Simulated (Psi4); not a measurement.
# HO2 (hydroperoxy): UHF/3-21G

Aim: the vertical electron affinity of HO2 (hydroperoxy) at UHF/3-21G, from 2 runs. 

Program for the calculation: Psi4 1.11.

## (1) The molecule

HO2 has 3 atoms, charge 0, and is taken as a doublet. As SMILES, `[O]O`. The shape is that of a PBE0-D4/def2-TZVP optimisation.

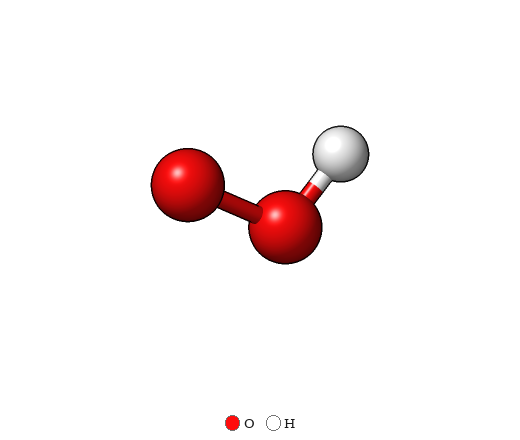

Viewed from a chosen angle; oxygen red, hydrogen white.

## (2) Energy and gradient at UHF/3-21G

Contents of job.py:

```python
import psi4

psi4.set_memory('1600 MB')
psi4.set_num_threads(1)
psi4.core.set_output_file('run.log', False)

molecule = psi4.geometry("""
0 2
O
O 1 1.308727
H 2 0.97492 1 105.80222
symmetry c1
""")

options = {'basis': '3-21G', 'reference': 'uhf', 'puream': True, 'e_convergence': 1e-09, 'd_convergence': 1e-08, 'scf_type': 'pk', 'maxiter': 100}
psi4.set_options(options)

result, w = psi4.gradient("scf", return_wfn=True)
psi4.oeprop(w, "LOWDIN_CHARGES", "MAYER_INDICES", "DIPOLE", title="SCF")
print('gradient / Eh bohr^-1')
print(result.np.round(6))
print(f'energy = {w.energy():.10f} Eh')
```

The run is started by

```console
python job.py
```

run.log:

```text
gradient() will perform analytic gradient computation.

   => Loading Basis Set <=

    Name: 3-21G
    Role: ORBITAL
    Keyword: BASIS

         ---------------------------------------------------------
                                   SCF
                              UHF Reference
                        1 Threads,   1525 MiB Core
         ---------------------------------------------------------

  ==> Geometry <==

    Molecular point group: c1
    Full point group: Cs

    Geometry (in Angstrom), charge = 0, multiplicity = 2:

       Center              X                  Y                   Z               Mass
    ------------   -----------------  -----------------  -----------------  -----------------
         O           -0.028650998699     0.682457896168     0.000000000000    15.994914619570
         O           -0.028650998699    -0.626269103832     0.000000000000    15.994914619570
         H            0.909424281584    -0.891756909431     0.000000000000     1.007825032230

  Running in c1 symmetry.

  Rotational constants: A =     20.86432  B =      1.15651  C =      1.09577 [cm^-1]
  Rotational constants: A = 625496.67539  B =  34671.28670  C =  32850.38931 [MHz]
  Nuclear repulsion =   32.530561813267639

  Charge       = 0
  Multiplicity = 2
  Electrons    = 17
  Nalpha       = 9
  Nbeta        = 8

  ==> Algorithm <==

  SCF Algorithm Type is PK.
  DIIS enabled.
  MOM disabled.
  Fractional occupation disabled.
  Guess Type is SAD.
  Energy threshold   = 1.00e-09
  Density threshold  = 1.00e-08
  Integral threshold = 1.00e-12

  ==> Primary Basis <==

  Basis Set: 3-21G
    Blend: 3-21G
    Number of shells: 12
    Number of basis functions: 20
    Number of Cartesian functions: 20
    Spherical Harmonics?: true
    Max angular momentum: 1

  ==> Integral Setup <==

  Using in-core PK algorithm.
   Calculation information:
      Number of atoms:                   3
      Number of AO shells:              12
      Number of primitives:             21
      Number of atomic orbitals:        20
      Number of basis functions:        20

      Integral cutoff                 1.00e-12
      Number of threads:                 1

  Performing in-core PK
  Using 44310 doubles for integral storage.
  We computed 3003 shell quartets total.
  Whereas there are 3081 unique shell quartets.

  ==> DiskJK: Disk-Based J/K Matrices <==

    J tasked:                  Yes
    K tasked:                  Yes
    wK tasked:                  No
    Memory [MiB]:             1144
    Schwarz Cutoff:          1E-12

  Minimum eigenvalue in the overlap matrix is 6.1354902269E-02.
  Reciprocal condition number of the overlap matrix is 2.0604298427E-02.
    Using symmetric orthogonalization.

  ==> Pre-Iterations <==

  SCF Guess: Superposition of Atomic Densities via on-the-fly atomic UHF (no occupation information).

   -------------------------
    Irrep   Nso     Nmo
   -------------------------
     A         20      20
   -------------------------
    Total      20      20
   -------------------------

  ==> Iterations <==

                        Total Energy        Delta E     RMS |[F,P]|

   @UHF iter SAD:  -148.60852900204347   -1.48609e+02   0.00000e+00
   @UHF iter   1:  -149.27634328121300   -6.67814e-01   1.39084e-02 ADIIS/DIIS
   @UHF iter   2:  -149.32231474244449   -4.59715e-02   9.41500e-03 ADIIS/DIIS
   @UHF iter   3:  -149.33439017429586   -1.20754e-02   2.58968e-03 ADIIS/DIIS
   @UHF iter   4:  -149.33878052499009   -4.39035e-03   1.59284e-03 ADIIS/DIIS
   @UHF iter   5:  -149.34123233644073   -2.45181e-03   9.92955e-04 ADIIS/DIIS
   @UHF iter   6:  -149.34268731635902   -1.45498e-03   3.83933e-04 ADIIS/DIIS
   @UHF iter   7:  -149.34284008228551   -1.52766e-04   1.46401e-04 ADIIS/DIIS
   @UHF iter   8:  -149.34285750274145   -1.74205e-05   8.90519e-05 DIIS
   @UHF iter   9:  -149.34286640824683   -8.90551e-06   5.61461e-05 DIIS
   @UHF iter  10:  -149.34286803329090   -1.62504e-06   1.96948e-05 DIIS
   @UHF iter  11:  -149.34286824414292   -2.10852e-07   6.41291e-06 DIIS
   @UHF iter  12:  -149.34286827088940   -2.67465e-08   2.06659e-06 DIIS
   @UHF iter  13:  -149.34286827465053   -3.76113e-09   3.99719e-07 DIIS
   @UHF iter  14:  -149.34286827479167   -1.41142e-10   1.39318e-07 DIIS
   @UHF iter  15:  -149.34286827480292   -1.12550e-11   4.81609e-08 DIIS
   @UHF iter  16:  -149.34286827480412   -1.19371e-12   6.61497e-09 DIIS
  Energy and wave function converged.

  ==> Post-Iterations <==

   @Spin Contamination Metric:   5.584553646E-03
   @S^2 Expected:                7.500000000E-01
   @S^2 Observed:                7.555845536E-01
   @S   Expected:                5.000000000E-01
   @S   Observed:                5.000000000E-01

    Orbital Energies [Eh]
    ---------------------

    Alpha Occupied:

       1A    -20.574361     2A    -20.560277     3A     -1.586568
       4A     -1.185123     5A     -0.757140     6A     -0.744932
       7A     -0.649840     8A     -0.503899     9A     -0.502413

    Alpha Virtual:

      10A      0.240593    11A      0.396099    12A      1.190127
      13A      1.621739    14A      1.685182    15A      1.751940
      16A      1.781397    17A      1.922782    18A      2.001570
      19A      2.742582    20A      3.233988

    Beta Occupied:

       1A    -20.553293     2A    -20.537107     3A     -1.525786
       4A     -1.087145     5A     -0.734497     6A     -0.623498
       7A     -0.565236     8A     -0.466540

    Beta Virtual:

       9A      0.159366    10A      0.245742    11A      0.433093
      12A      1.190698    13A      1.700879    14A      1.730602
      15A      1.772619    16A      1.906818    17A      1.933632
      18A      2.010561    19A      2.786624    20A      3.254789

    Final Occupation by Irrep:
              A
    DOCC [     8 ]
    SOCC [     1 ]
    NA   [     9 ]
    NB   [     8 ]

  @UHF Final Energy:  -149.34286827480412

   => Energetics <=

    Nuclear Repulsion Energy =             32.5305618132676386
    One-Electron Energy =                -270.5892045048898353
    Two-Electron Energy =                  88.7157744168180784
    Total Energy =                       -149.3428682748041183

  UHF NO Occupations:
  HONO-2 :    7  A 1.9990926
  HONO-1 :    8  A 1.9983810
  HONO-0 :    9  A 1.0000000
  LUNO+0 :   10  A 0.0016190
  LUNO+1 :   11  A 0.0009074
  LUNO+2 :   12  A 0.0001325
  LUNO+3 :   13  A 0.0000926

Computation Completed

Properties will be evaluated at   0.000000,   0.000000,   0.000000 [a0]

Properties computed using the SCF density matrix

 Multipole Moments:

 ------------------------------------------------------------------------------------
     Multipole            Electronic (a.u.)      Nuclear  (a.u.)        Total (a.u.)
 ------------------------------------------------------------------------------------

 L = 1.  Multiply by 2.5417464519 to convert [e a0] to [Debye]
 Dipole X            :         -0.0216091            0.8522822            0.8306730
 Dipole Y            :          0.4978361           -0.8357249           -0.3378888
 Dipole Z            :         -0.0000000            0.0000000           -0.0000000
 Magnitude           :                                                    0.8967645

 ------------------------------------------------------------------------------------

	total time  =          1 seconds =       0.02 minutes

         ------------------------------------------------------------
                                   SCF GRAD
         ------------------------------------------------------------

  ==> Geometry <==

    Molecular point group: c1
    Full point group: Cs

    Geometry (in Angstrom), charge = 0, multiplicity = 2:

       Center              X                  Y                   Z               Mass
    ------------   -----------------  -----------------  -----------------  -----------------
         O           -0.028650998699     0.682457896168     0.000000000000    15.994914619570
         O           -0.028650998699    -0.626269103832     0.000000000000    15.994914619570
         H            0.909424281584    -0.891756909431     0.000000000000     1.007825032230

  Nuclear repulsion =   32.530561813267639

  ==> Basis Set <==

  Basis Set: 3-21G
    Blend: 3-21G
    Number of shells: 12
    Number of basis functions: 20
    Number of Cartesian functions: 20
    Spherical Harmonics?: true
    Max angular momentum: 1

  ==> DirectJKGrad: Integral-Direct SCF Gradients <==

    Gradient:                    1
    J tasked:                  Yes
    K tasked:                  Yes
    wK tasked:                  No
    Integrals threads:           1
    Schwarz Cutoff:          1E-12

  -Total Gradient:
     Atom            X                  Y                   Z
    ------   -----------------  -----------------  -----------------
       1        0.003610511968    -0.105910011125     0.000000000000
       2       -0.007393917272     0.101943676056    -0.000000000000
       3        0.003783405304     0.003966335069     0.000000000000

	total time  =          0 seconds =       0.00 minutes

Properties will be evaluated at   0.000000,   0.000000,   0.000000 [a0]

Properties computed using the SCF density matrix

 Multipole Moments:

 ------------------------------------------------------------------------------------
     Multipole            Electronic (a.u.)      Nuclear  (a.u.)        Total (a.u.)
 ------------------------------------------------------------------------------------

 L = 1.  Multiply by 2.5417464519 to convert [e a0] to [Debye]
 Dipole X            :         -0.0216091            0.8522822            0.8306730
 Dipole Y            :          0.4978361           -0.8357249           -0.3378888
 Dipole Z            :         -0.0000000            0.0000000           -0.0000000
 Magnitude           :                                                    0.8967645

 ------------------------------------------------------------------------------------
  Lowdin Charges: (a.u.)
   Center  Symbol    Alpha    Beta     Spin     Total
       1     O     4.48518  3.57048  0.91469 -0.05566
       2     O     4.14700  4.05130  0.09571 -0.19830
       3     H     0.36782  0.37822 -0.01040  0.25396

  Total alpha =  9.00000, Total beta =  8.00000, Total charge =  0.00000

  Mayer Bond Indices:

  Total Bond Index:
  Irrep: 1 Size: 3 x 3

                 1                   2                   3

    1     0.00000000000000     1.10109494245812     0.02609650355563
    2     1.10109494245812     0.00000000000000     0.76920624181764
    3     0.02609650355563     0.76920624181764     0.00000000000000

  Alpha Contribution:
  Irrep: 1 Size: 3 x 3

                 1                   2                   3

    1     0.00000000000000     0.43481153031113     0.01194332661901
    2     0.43481153031113     0.00000000000000     0.38017932148498
    3     0.01194332661901     0.38017932148498     0.00000000000000

  Beta Contribution:
  Irrep: 1 Size: 3 x 3

                 1                   2                   3

    1     0.00000000000000     0.66628341214698     0.01415317693662
    2     0.66628341214698     0.00000000000000     0.38902692033266
    3     0.01415317693662     0.38902692033266     0.00000000000000

  Atomic Valences:

 #  #
 Irrep: 1
      1:    1.127191446013746
      2:    1.870301184275754
      3:    0.795302745373270
```

Standard output:

```text
gradient / Eh bohr^-1
[[ 0.003611 -0.10591   0.      ]
 [-0.007394  0.101944 -0.      ]
 [ 0.003783  0.003966  0.      ]]
energy = -149.3428682748 Eh
```

Run time: 1.8 s. Hardware: 1 thread of AMD EPYC 9R14 (Zen 4), shared host; peak memory 0.18 GiB.

## (3) The singlet anion, same level

Contents of calc.py:

```python
import psi4

psi4.set_memory(1600000000)
psi4.set_num_threads(1)
psi4.core.set_output_file('ho2.out', False)

mol = psi4.geometry("""
-1 1
O
O 1 1.308727
H 2 0.97492 1 105.80222
units angstrom
symmetry c1
""")

psi4.set_options({
    'puream': True,
    'e_convergence': 1e-09,
    'd_convergence': 1e-08,
    'scf_type': 'pk',
})

result = psi4.gradient('hf/3-21G')
print('gradient / Eh bohr^-1')
print(result.np.round(6))
```

The run is started by

```console
python calc.py
```

ho2.out:

```text
gradient() will perform analytic gradient computation.

   => Loading Basis Set <=

    Name: 3-21G
    Role: ORBITAL
    Keyword: BASIS

         ---------------------------------------------------------
                                   SCF
                              RHF Reference
                        1 Threads,   1525 MiB Core
         ---------------------------------------------------------

  ==> Geometry <==

    Molecular point group: c1
    Full point group: Cs

    Geometry (in Angstrom), charge = -1, multiplicity = 1:

       Center              X                  Y                   Z               Mass
    ------------   -----------------  -----------------  -----------------  -----------------
         O           -0.028650998699     0.682457896168     0.000000000000    15.994914619570
         O           -0.028650998699    -0.626269103832     0.000000000000    15.994914619570
         H            0.909424281584    -0.891756909431     0.000000000000     1.007825032230

  Running in c1 symmetry.

  Rotational constants: A =     20.86432  B =      1.15651  C =      1.09577 [cm^-1]
  Rotational constants: A = 625496.67539  B =  34671.28670  C =  32850.38931 [MHz]
  Nuclear repulsion =   32.530561813267639

  Charge       = -1
  Multiplicity = 1
  Electrons    = 18
  Nalpha       = 9
  Nbeta        = 9

  ==> Algorithm <==

  SCF Algorithm Type is PK.
  DIIS enabled.
  MOM disabled.
  Fractional occupation disabled.
  Guess Type is SAD.
  Energy threshold   = 1.00e-09
  Density threshold  = 1.00e-08
  Integral threshold = 1.00e-12

  ==> Primary Basis <==

  Basis Set: 3-21G
    Blend: 3-21G
    Number of shells: 12
    Number of basis functions: 20
    Number of Cartesian functions: 20
    Spherical Harmonics?: true
    Max angular momentum: 1

  ==> Integral Setup <==

  Using in-core PK algorithm.
   Calculation information:
      Number of atoms:                   3
      Number of AO shells:              12
      Number of primitives:             21
      Number of atomic orbitals:        20
      Number of basis functions:        20

      Integral cutoff                 1.00e-12
      Number of threads:                 1

  Performing in-core PK
  Using 44310 doubles for integral storage.
  We computed 3003 shell quartets total.
  Whereas there are 3081 unique shell quartets.

  ==> DiskJK: Disk-Based J/K Matrices <==

    J tasked:                  Yes
    K tasked:                  Yes
    wK tasked:                  No
    Memory [MiB]:             1144
    Schwarz Cutoff:          1E-12

  Minimum eigenvalue in the overlap matrix is 6.1354902269E-02.
  Reciprocal condition number of the overlap matrix is 2.0604298427E-02.
    Using symmetric orthogonalization.

  ==> Pre-Iterations <==

  SCF Guess: Superposition of Atomic Densities via on-the-fly atomic UHF (no occupation information).

   -------------------------
    Irrep   Nso     Nmo
   -------------------------
     A         20      20
   -------------------------
    Total      20      20
   -------------------------

  ==> Iterations <==

                        Total Energy        Delta E     RMS |[F,P]|

   @RHF iter SAD:  -148.60852900204347   -1.48609e+02   0.00000e+00
   @RHF iter   1:  -149.16036345632750   -5.51834e-01   2.22289e-02 DIIS/ADIIS
   @RHF iter   2:  -149.24057804942126   -8.02146e-02   9.49469e-03 DIIS/ADIIS
   @RHF iter   3:  -149.25172582855532   -1.11478e-02   1.69678e-03 DIIS/ADIIS
   @RHF iter   4:  -149.25295257921178   -1.22675e-03   6.54835e-04 DIIS/ADIIS
   @RHF iter   5:  -149.25307034791706   -1.17769e-04   2.09556e-04 DIIS/ADIIS
   @RHF iter   6:  -149.25308372837571   -1.33805e-05   3.60801e-05 DIIS
   @RHF iter   7:  -149.25308463240265   -9.04027e-07   1.02184e-05 DIIS
   @RHF iter   8:  -149.25308473036822   -9.79656e-08   2.98620e-06 DIIS
   @RHF iter   9:  -149.25308473840570   -8.03749e-09   5.47984e-07 DIIS
   @RHF iter  10:  -149.25308473864766   -2.41954e-10   1.51209e-07 DIIS
   @RHF iter  11:  -149.25308473866681   -1.91562e-11   2.81437e-08 DIIS
   @RHF iter  12:  -149.25308473866716   -3.41061e-13   4.14616e-09 DIIS
  Energy and wave function converged.

  ==> Post-Iterations <==

    Orbital Energies [Eh]
    ---------------------

    Doubly Occupied:

       1A    -20.132822     2A    -19.978005     3A     -1.111399
       4A     -0.705348     5A     -0.331045     6A     -0.253256
       7A     -0.202005     8A     -0.009506     9A      0.022278

    Virtual:

      10A      0.551119    11A      0.864887    12A      1.537355
      13A      2.087019    14A      2.108689    15A      2.210653
      16A      2.267928    17A      2.334927    18A      2.430836
      19A      3.236386    20A      3.667267

    Final Occupation by Irrep:
              A
    DOCC [     9 ]
    NA   [     9 ]
    NB   [     9 ]

  @RHF Final Energy:  -149.25308473866716

   => Energetics <=

    Nuclear Repulsion Energy =             32.5305618132676386
    One-Electron Energy =                -278.1650750096222282
    Two-Electron Energy =                  96.3814284576874343
    Total Energy =                       -149.2530847386671553

Computation Completed

Properties will be evaluated at   0.000000,   0.000000,   0.000000 [a0]

Properties computed using the SCF density matrix

 Multipole Moments:

 ------------------------------------------------------------------------------------
     Multipole            Electronic (a.u.)      Nuclear  (a.u.)        Total (a.u.)
 ------------------------------------------------------------------------------------

 L = 1.  Multiply by 2.5417464519 to convert [e a0] to [Debye]
 Dipole X            :         -0.2607793            0.8522822            0.5915029
 Dipole Y            :          0.1172782           -0.8357249           -0.7184467
 Dipole Z            :          0.0000000            0.0000000            0.0000000
 Magnitude           :                                                    0.9306134

 ------------------------------------------------------------------------------------

	total time  =          1 seconds =       0.02 minutes

         ------------------------------------------------------------
                                   SCF GRAD
         ------------------------------------------------------------

  ==> Geometry <==

    Molecular point group: c1
    Full point group: Cs

    Geometry (in Angstrom), charge = -1, multiplicity = 1:

       Center              X                  Y                   Z               Mass
    ------------   -----------------  -----------------  -----------------  -----------------
         O           -0.028650998699     0.682457896168     0.000000000000    15.994914619570
         O           -0.028650998699    -0.626269103832     0.000000000000    15.994914619570
         H            0.909424281584    -0.891756909431     0.000000000000     1.007825032230

  Nuclear repulsion =   32.530561813267639

  ==> Basis Set <==

  Basis Set: 3-21G
    Blend: 3-21G
    Number of shells: 12
    Number of basis functions: 20
    Number of Cartesian functions: 20
    Spherical Harmonics?: true
    Max angular momentum: 1

  ==> DirectJKGrad: Integral-Direct SCF Gradients <==

    Gradient:                    1
    J tasked:                  Yes
    K tasked:                  Yes
    wK tasked:                  No
    Integrals threads:           1
    Schwarz Cutoff:          1E-12

  -Total Gradient:
     Atom            X                  Y                   Z
    ------   -----------------  -----------------  -----------------
       1        0.004423934268    -0.227303138043     0.000000000000
       2        0.000957995506     0.219608063066    -0.000000000000
       3       -0.005381929774     0.007695074977    -0.000000000000

	total time  =          0 seconds =       0.00 minutes
```

On the terminal:

```text
gradient / Eh bohr^-1
[[ 0.004424 -0.227303  0.      ]
 [ 0.000958  0.219608 -0.      ]
 [-0.005382  0.007695 -0.      ]]
```

Run time: 1.9 s. Hardware: 1 thread of AMD EPYC 9R14 (Zen 4), shared host; peak memory 0.18 GiB.

## (4) Outcome

Level: UHF/3-21G.

| quantity | value |
| --- | --- |
| doublet HO2: total energy | -149.34287 Eh |
| doublet HO2: dipole moment | 2.28 D |
| doublet HO2: HOMO energy (highest over α and β) | -12.70 eV |
| doublet HO2: LUMO energy (lowest over α and β) | 4.34 eV |
| doublet HO2: ⟨S²⟩ | 0.756 |
| doublet HO2: largest force on an atom | 5.449 eV/Å |
| singlet anion: total energy | -149.25308 Eh |
| singlet anion: HOMO energy | 0.61 eV |
| singlet anion: LUMO energy | 15.00 eV |
| singlet anion: HOMO–LUMO gap (to an unbound level, set by the basis) | 14.39 eV |
| singlet anion: largest force on an atom | 11.691 eV/Å |
| vertical electron affinity (to the singlet anion) | -2.443 eV |

**Reading.** The anion lies 2.44 eV (236 kJ/mol) above the neutral: the electron isn't bound at this level, and such a value depends on the basis. Without diffuse functions anions come out too high. Hartree–Fock misses the correlation that binds many anions. The largest force (doublet HO2) is 5.45 eV/Å: the shape isn't a stationary point for this species at this level. The HOMO (singlet anion) lies at positive energy, 0.61 eV: the electron is unbound at this level or held by a compact basis; values depend on the basis.
